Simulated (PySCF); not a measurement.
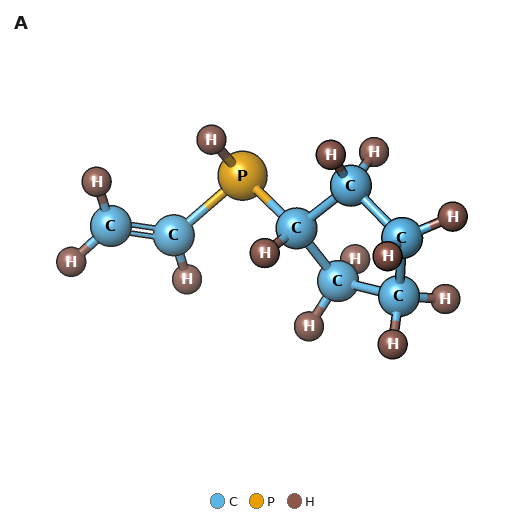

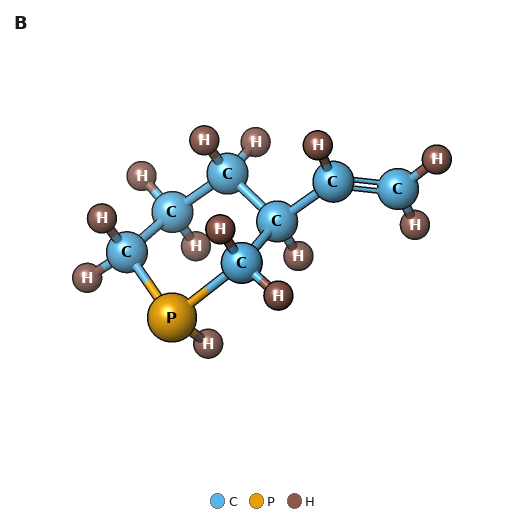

2 stationary structures of one formula. Geometries: GFN2-xTB. Electronic energies: PBE0/pcSseg-1 (PySCF 2.14.0), without zero-point energy. No frequency run is at hand to confirm each as a minimum. Each is one conformer, not always the lowest.

How are they related?

Answer. They are constitutional isomers of C7H13P: A `C=CPC1CCCC1`, B `C=C[C@@H]1CCCPC1`.

Which structure is the most stable?

Answer. B is lowest; A lies 33.7 kJ/mol above it.

The geometry is semi-empirical. Around P such bond lengths and angles can be off by a tenth of an ångström or more and by several degrees, and values that hang on the shape move with them.

Run times: of two timed runs behind this (PBE0/pcSseg-1 NMR shielding; inputs of 21 atoms), the shorter needed 1.7 min of wall time and the longer 1.9 min, on one thread (processor not recorded).
